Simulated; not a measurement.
## Nudged elastic band of BPH4Cl2

BPH4Cl2, computed with RKS B3LYP-D4/6-31G*.

One setting was made poor on purpose. It belongs to a series of runs on one base structure; here: band between the two ends. Figures and captions count atoms from 1; the log counts them from 0 in places.

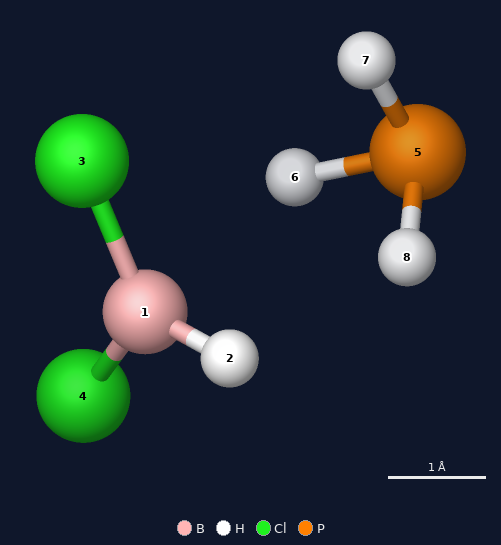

**Figure 1.** The input geometry (ball-and-stick view, seen at a tilt; atoms are numbered from 1 in the order of the input). Bond lengths as drawn: B–Cl 1.75 Å, B–H 1.18 Å and H–P 1.42 to 1.43 Å.

### The input
```yaml
crystal:
  periodic: [false, false, false]
  atoms:
    - { symbol: B, position_ang: [-0.009973, 0.514147, -0.120003] }
    - { symbol: H, position_ang: [0.037078, 0.823287, 1.02273] }
    - { symbol: Cl, position_ang: [1.476645, 0.304473, -1.019183] }
    - { symbol: Cl, position_ang: [-1.566069, 0.296062, -0.891372] }
    - { symbol: P, position_ang: [0.140541, -3.083754, 1.180363] }
    - { symbol: H, position_ang: [-0.471111, -2.779547, -0.068567] }
    - { symbol: H, position_ang: [1.436822, -2.695978, 0.735759] }
    - { symbol: H, position_ang: [-0.146934, -1.801092, 1.732574] }
basis:
  gaussian: { orbitals: "6-31G*" }
hamiltonian:
  xc: b3lyp
  dispersion: d4
neb:
  order_check: false
  images: 7
  f_tol: 0.05
  max_iterations: 60
  initial_path: linear
  final_atoms:
    - { symbol: B, position_ang: [0.09145974, -0.82521729, -0.57964709] }
    - { symbol: H, position_ang: [-0.04079867, 0.89643846, 2.49424043] }
    - { symbol: Cl, position_ang: [1.50564623, 0.21639864, -0.71478427] }
    - { symbol: Cl, position_ang: [-1.45405474, -0.24982966, -1.19996552] }
    - { symbol: P, position_ang: [0.18216146, -2.46281048, 0.40849595] }
    - { symbol: H, position_ang: [-0.63480183, -3.26030481, -0.4325556] }
    - { symbol: H, position_ang: [1.43602188, -2.92463777, -0.06599872] }
    - { symbol: H, position_ang: [-0.18863507, 0.18756091, 2.66251581] }
```

Run on 2 threads of Arm Neoverse V2, 24 GiB of memory available, shared host.

Run as:
```bash
dft run input.yaml --threads 2 --pin off --max-ram 3072MiB --backend cpu --events-out ev --progress --plain --runs-dir out
```

### Log
```
Engine: dft, aarch64-unknown-linux-gnu
Functional definition: B3LYP
  parameter a0 = 0.2
  parameter ax = 0.72
  parameter ac = 0.81
  exchange = (1 - a0 - ax)*slater_x + ax*b88_x + a0*exact_x
  correlation = (1 - ac)*vwn_rpa_c + ac*lyp_c
861 factors; integrals over basis functions are off by at most 4.1e-4 eV
mean field evaluation 1: about -35076.5279 eV, gradient 1.3e1 eV
mean field evaluation 2: about -35076.8239 eV, gradient 9.6e0 eV
mean field evaluation 4: about -35077.0813 eV, gradient 7.9e-1 eV
mean field evaluation 8: about -35077.0942 eV, gradient 7.8e-3 eV
mean field -35077.09423676 eV, -1289.0594370926 hartree, gradient 2.3e-5 eV, S^2 0.000000; 0 other end points of the search recorded, 0 dependent functions left out
the calculation of the forces begins
reference -35077.09448519 eV, -1289.0594462220 hartree; 29, 29 occupied and 51, 51 virtual orbitals, 861 factors
863 factors; integrals over basis functions are off by at most 9.3e-4 eV
mean field evaluation 16: about -35076.6597 eV, gradient 9.7e0 eV
mean field -35076.93073847 eV, -1289.0534286413 hartree, gradient 6.7e-5 eV, S^2 0.000000; 0 other end points of the search recorded, 0 dependent functions left out
[... from here on the field's lines of each further geometry are left out, up to the last ...]
NEB iter   1: max|band force component| = 4.833e0 eV/Å  barrier→ = 6.8570 eV  barrier← = 6.7514 eV  Δτ_max = 0.2000 Å  (227 SCF iters)
NEB iter   2: max|band force component| = 4.626e0 eV/Å  barrier→ = 5.0108 eV  barrier← = 4.9053 eV  Δτ_max = 0.2000 Å  (198 SCF iters)
NEB iter   3: max|band force component| = 3.949e0 eV/Å  barrier→ = 3.5694 eV  barrier← = 3.4639 eV  Δτ_max = 0.1010 Å  (202 SCF iters)
NEB iter   4: max|band force component| = 3.145e0 eV/Å  barrier→ = 3.0106 eV  barrier← = 2.9051 eV  Δτ_max = 0.1925 Å  (195 SCF iters)
NEB iter   5: max|band force component| = 3.019e0 eV/Å  barrier→ = 2.3249 eV  barrier← = 2.2194 eV  Δτ_max = 0.2000 Å  (192 SCF iters)
NEB iter   6: max|band force component| = 1.152e1 eV/Å  barrier→ = 1.8536 eV  barrier← = 1.7481 eV  Δτ_max = 0.1007 Å  (197 SCF iters)
NEB iter   7: max|band force component| = 4.278e0 eV/Å  barrier→ = 1.5841 eV  barrier← = 1.4786 eV  Δτ_max = 0.2000 Å  (193 SCF iters)
NEB iter   8: max|band force component| = 1.625e0 eV/Å  barrier→ = 1.6351 eV  barrier← = 1.5296 eV  Δτ_max = 0.1670 Å  (190 SCF iters)
NEB iter   9: max|band force component| = 1.281e0 eV/Å  barrier→ = 1.5513 eV  barrier← = 1.4458 eV  Δτ_max = 0.2000 Å  (185 SCF iters)
NEB iter  10: max|band force component| = 6.020e-1 eV/Å  barrier→ = 1.6183 eV  barrier← = 1.5128 eV  Δτ_max = 0.1915 Å  (184 SCF iters)
NEB iter  11: max|band force component| = 1.203e0 eV/Å  barrier→ = 1.5789 eV  barrier← = 1.4733 eV  Δτ_max = 0.1027 Å  (187 SCF iters)
NEB iter  12: max|band force component| = 8.470e-1 eV/Å  barrier→ = 1.5222 eV  barrier← = 1.4167 eV  CI = image 4  Δτ_max = 0.2000 Å  (186 SCF iters)
NEB iter  13: max|band force component| = 1.141e0 eV/Å  barrier→ = 1.6405 eV  barrier← = 1.5350 eV  CI = image 4  Δτ_max = 0.1842 Å  (190 SCF iters)
NEB iter  14: max|band force component| = 9.762e-1 eV/Å  barrier→ = 1.7082 eV  barrier← = 1.6027 eV  CI = image 4  Δτ_max = 0.1121 Å  (192 SCF iters)
NEB iter  15: max|band force component| = 3.032e-1 eV/Å  barrier→ = 1.6882 eV  barrier← = 1.5827 eV  CI = image 4  Δτ_max = 0.1944 Å  (194 SCF iters)
NEB iter  16: max|band force component| = 2.568e0 eV/Å  barrier→ = 1.6835 eV  barrier← = 1.5780 eV  CI = image 4  Δτ_max = 0.1008 Å  (191 SCF iters)
NEB iter  17: max|band force component| = 5.111e-1 eV/Å  barrier→ = 1.6808 eV  barrier← = 1.5753 eV  CI = image 4  Δτ_max = 0.1989 Å  (193 SCF iters)
NEB iter  18: max|band force component| = 5.400e-1 eV/Å  barrier→ = 1.6797 eV  barrier← = 1.5742 eV  CI = image 4  Δτ_max = 0.0974 Å  (184 SCF iters)
NEB iter  19: max|band force component| = 1.534e0 eV/Å  barrier→ = 1.6787 eV  barrier← = 1.5731 eV  CI = image 4  Δτ_max = 0.0496 Å  (186 SCF iters)
NEB iter  20: max|band force component| = 3.008e-1 eV/Å  barrier→ = 1.6772 eV  barrier← = 1.5717 eV  CI = image 4  Δτ_max = 0.0765 Å  (184 SCF iters)
NEB iter  21: max|band force component| = 3.140e-1 eV/Å  barrier→ = 1.6761 eV  barrier← = 1.5706 eV  CI = image 4  Δτ_max = 0.0383 Å  (191 SCF iters)
NEB iter  22: max|band force component| = 1.038e-1 eV/Å  barrier→ = 1.6753 eV  barrier← = 1.5698 eV  CI = image 4  Δτ_max = 0.0771 Å  (187 SCF iters)
NEB iter  23: max|band force component| = 1.091e0 eV/Å  barrier→ = 1.6750 eV  barrier← = 1.5695 eV  CI = image 4  Δτ_max = 0.0386 Å  (173 SCF iters)
NEB iter  24: max|band force component| = 3.003e-1 eV/Å  barrier→ = 1.6747 eV  barrier← = 1.5692 eV  CI = image 4  Δτ_max = 0.0647 Å  (173 SCF iters)
NEB iter  25: max|band force component| = 3.090e-1 eV/Å  barrier→ = 1.6746 eV  barrier← = 1.5691 eV  CI = image 4  Δτ_max = 0.0324 Å  (174 SCF iters)
NEB iter  26: max|band force component| = 2.943e-1 eV/Å  barrier→ = 1.6746 eV  barrier← = 1.5691 eV  CI = image 4  Δτ_max = 0.0325 Å  (165 SCF iters)
NEB iter  27: max|band force component| = 4.399e-1 eV/Å  barrier→ = 1.6746 eV  barrier← = 1.5691 eV  CI = image 4  Δτ_max = 0.0162 Å  (160 SCF iters)
NEB iter  28: max|band force component| = 9.548e-2 eV/Å  barrier→ = 1.6746 eV  barrier← = 1.5691 eV  CI = image 4  Δτ_max = 0.0163 Å  (144 SCF iters)
the calculation of the forces begins
reference -35076.87367475 eV, -1289.0513315882 hartree; 29, 29 occupied and 51, 51 virtual orbitals, 862 factors
861 factors; integrals over basis functions are off by at most 4.6e-4 eV
mean field evaluation 1536: about -35075.3072 eV, gradient 8.0e-2 eV
mean field -35075.32092277 eV, -1288.9942690055 hartree, gradient 2.0e-5 eV, S^2 0.000000; 1 other end points of the search recorded, 0 dependent functions left out
the calculation of the forces begins
reference -35075.32115634 eV, -1288.9942775890 hartree; 29, 29 occupied and 51, 51 virtual orbitals, 861 factors
NEB iter  29: max|band force component| = 4.401e-2 eV/Å  barrier→ = 1.6746 eV  barrier← = 1.5691 eV  CI = image 4  Δτ_max = 0.0000 Å  (320 SCF iters)
```

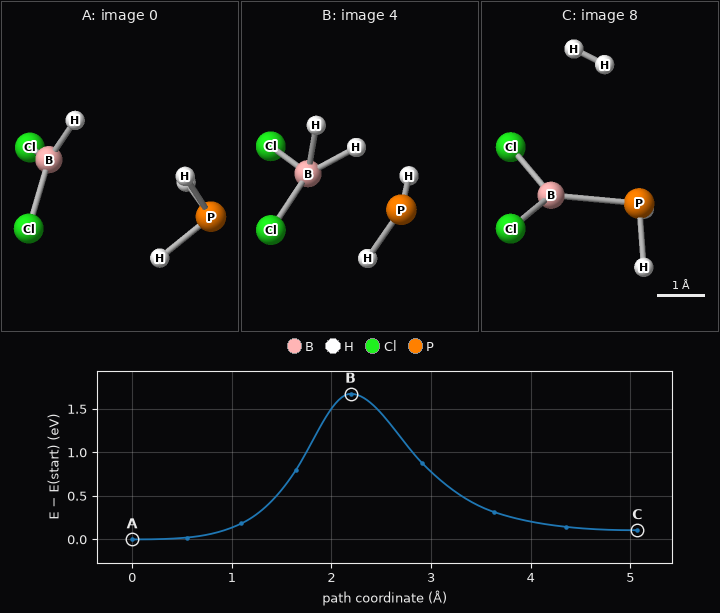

**Figure 2.** Images of the last band (counted from 0; ball-and-stick, seen at a tilt) above the energy along the path; the line is a cubic interpolation that uses the forces. The highest image is number 4, 1.675 eV above the start and 1.569 eV above the end (the climbing image); the end lies 0.106 eV above the start. The path is 5.07 Å long. The band converged in 29 iterations.

```
Total energy: -35075.69773732 eV, -1289.0081166846 hartree
Atom 0 at    -0.017439    -0.345537     0.235125 Å, force    -0.000555    -0.000455     0.000505 eV/Å
Atom 1 at     0.063443     0.243255     1.386372 Å, force     0.000167     0.000270    -0.000138 eV/Å
Atom 2 at     1.458600     0.141493    -0.676139 Å, force     0.000160     0.000109     0.000006 eV/Å
Atom 3 at    -1.670047     0.050235    -0.386797 Å, force    -0.000074     0.000033    -0.000233 eV/Å
Atom 4 at    -0.055253    -2.491474     0.698346 Å, force    -0.000236     0.000097    -0.000089 eV/Å
Atom 5 at    -0.293222    -2.590338    -0.695869 Å, force     0.000064     0.000004    -0.000059 eV/Å
Atom 6 at     1.353692    -2.641643     0.583393 Å, force     0.000038     0.000093     0.000030 eV/Å
Atom 7 at     0.057224    -0.788394     1.427870 Å, force     0.000436    -0.000152    -0.000021 eV/Å
Dipole moment:     0.162519    -0.261236     0.379773 e Å
this run last wrote the band of iteration 29 to [file]
```

### The last band as extended XYZ (Å, eV, eV/Å)
```
8
Properties=species:S:1:pos:R:3:forces:R:3 image=0 energy=-35077.37211
B    -0.0100    0.5141   -0.1200    0.0010  -0.0179  -0.0036
H     0.0371    0.8233    1.0227   -0.0003   0.0061  -0.0033
Cl    1.4766    0.3045   -1.0192    0.0006   0.0067   0.0011
Cl   -1.5661    0.2961   -0.8914    0.0000   0.0064   0.0036
P     0.1405   -3.0838    1.1804    0.0104   0.0176  -0.0024
H    -0.4711   -2.7795   -0.0686   -0.0005   0.0020   0.0070
H     1.4368   -2.6960    0.7358   -0.0144  -0.0012   0.0084
H    -0.1469   -1.8011    1.7326    0.0031  -0.0197  -0.0109
8
Properties=species:S:1:pos:R:3:forces:R:3 image=1 energy=-35077.35091
B    -0.0330    0.4223   -0.0055   -0.0218   0.0616  -0.0624
H     0.0555    0.7502    1.1289    0.0146   0.0194   0.0015
Cl    1.4192    0.2145   -0.9635   -0.0256   0.0261   0.0041
Cl   -1.6226    0.2244   -0.7192    0.0291   0.0287  -0.0073
P     0.0555   -2.9546    1.0867    0.0086  -0.0436   0.0058
H    -0.3074   -2.6982   -0.2650    0.0000  -0.0212   0.0167
H     1.4454   -2.7857    0.8322    0.0079  -0.0166   0.0046
H    -0.1157   -1.5953    1.4776   -0.0128  -0.0543   0.0369
8
Properties=species:S:1:pos:R:3:forces:R:3 image=2 energy=-35077.18871
B    -0.0388    0.2325    0.1300   -0.0100   0.3111  -0.0815
H     0.0525    0.5777    1.2590   -0.0032   0.1359  -0.0183
Cl    1.4195    0.1242   -0.8478   -0.0390   0.0759  -0.0595
Cl   -1.6391    0.0897   -0.5925    0.0179   0.1090  -0.0624
P     0.0127   -2.7719    0.9744    0.0506  -0.2222   0.0723
H    -0.2806   -2.5826   -0.4051   -0.0028  -0.0105   0.0993
H     1.4161   -2.7144    0.7607    0.0488  -0.0886   0.0227
H    -0.0452   -1.3775    1.2937   -0.0624  -0.3105   0.0274
8
Properties=species:S:1:pos:R:3:forces:R:3 image=3 energy=-35076.57203
B    -0.0252   -0.0624    0.2403   -0.0249   1.0069   0.1104
H     0.0557    0.4090    1.3334    0.0118   0.4459  -0.0125
Cl    1.4464    0.0944   -0.7546   -0.0470  -0.0486  -0.1471
Cl   -1.6639    0.0159   -0.4776    0.0212  -0.0021  -0.1395
P    -0.0307   -2.5800    0.8489    0.0765  -0.3613   0.3440
H    -0.2813   -2.5400   -0.5547    0.0023   0.3107   0.2994
H     1.3746   -2.6420    0.6709    0.0597  -0.0555   0.0749
H     0.0213   -1.1173    1.2658   -0.0996  -1.2960  -0.5296
8
Properties=species:S:1:pos:R:3:forces:R:3 image=4 energy=-35075.69750
B    -0.0174   -0.3455    0.2351   -0.0006  -0.0005   0.0005
H     0.0634    0.2433    1.3864    0.0002   0.0003  -0.0001
Cl    1.4586    0.1415   -0.6761    0.0002   0.0001   0.0000
Cl   -1.6700    0.0502   -0.3868   -0.0001   0.0000  -0.0002
P    -0.0553   -2.4915    0.6983   -0.0002   0.0001  -0.0001
H    -0.2932   -2.5903   -0.6959    0.0001   0.0000  -0.0001
H     1.3537   -2.6416    0.5834    0.0000   0.0001   0.0000
H     0.0572   -0.7884    1.4279    0.0004  -0.0002   0.0000
8
Properties=species:S:1:pos:R:3:forces:R:3 image=5 energy=-35076.49585
B    -0.0363   -0.5851   -0.0337   -0.0409  -0.4199  -0.5005
H     0.0929    0.2484    1.7085    0.0533   0.0648   0.4925
Cl    1.4372    0.2037   -0.6347   -0.0646   0.0720  -0.0106
Cl   -1.6235    0.1248   -0.4108    0.0576   0.0738  -0.0731
P    -0.0775   -2.4661    0.5276   -0.0180   0.0601  -0.2186
H    -0.2943   -2.7728   -0.8373   -0.0007  -0.3743  -0.1604
H     1.3310   -2.6727    0.4934   -0.0183  -0.0279  -0.0918
H     0.0675   -0.5026    1.7595    0.0316   0.5515   0.5624
8
Properties=species:S:1:pos:R:3:forces:R:3 image=6 energy=-35077.05630
B    -0.0244   -0.6432   -0.2855    0.0186  -0.0545  -0.1614
H     0.1178    0.3541    2.0588    0.0195   0.0771   0.1863
Cl    1.4560    0.2483   -0.6211   -0.0057   0.0255  -0.0081
Cl   -1.5767    0.1368   -0.5848    0.0061   0.0008  -0.0952
P    -0.0573   -2.4523    0.3996    0.0185   0.0093  -0.0555
H    -0.3784   -2.9802   -0.8806   -0.0496  -0.1309  -0.0032
H     1.3364   -2.7133    0.3155    0.0100  -0.0160  -0.0920
H     0.0235   -0.3726    2.1704   -0.0175   0.0886   0.2291
8
Properties=species:S:1:pos:R:3:forces:R:3 image=7 energy=-35077.22697
B     0.0261   -0.6721   -0.4184    0.0102  -0.0101  -0.0232
H     0.1164    0.4654    2.3511   -0.0003   0.0234   0.0512
Cl    1.4846    0.3040   -0.5519    0.0028   0.0113   0.0086
Cl   -1.5260    0.0563   -0.8261    0.0072  -0.0164  -0.0451
P     0.0498   -2.4444    0.3197    0.0197   0.0012  -0.0138
H    -0.5808   -3.0888   -0.7763   -0.0360  -0.0214   0.0231
H     1.3806   -2.7990   -0.0154    0.0090  -0.0146  -0.0578
H    -0.0538   -0.2439    2.4895   -0.0127   0.0265   0.0570
8
Properties=species:S:1:pos:R:3:forces:R:3 image=8 energy=-35077.26660
B     0.0690   -0.7138   -0.5431   -0.0068   0.0084   0.0042
H     0.0755    0.6117    2.7240   -0.0049  -0.0151   0.0015
Cl    1.5037    0.3071   -0.5956   -0.0032  -0.0059  -0.0007
Cl   -1.4804   -0.0333   -1.0339    0.0038   0.0003  -0.0010
P     0.1499   -2.4637    0.2298    0.0091  -0.0042  -0.0029
H    -0.7125   -3.1325   -0.6756    0.0007   0.0031   0.0012
H     1.3765   -2.8884   -0.3409   -0.0024  -0.0024   0.0007
H    -0.0846   -0.1094    2.8076    0.0036   0.0158  -0.0029
```

### Key numbers

| quantity | value |
| --- | --- |
| outcome | converged |
| highest image above the start | 1.675 eV |
| highest image above the end | 1.569 eV |
| wall time | 5.7 min (CPU time 11 min) |
| peak memory | 0.17 GiB |

### Remarks

A deliberately poor setting: straight start. Whether the highest image is a saddle point, and of what order, was not checked.
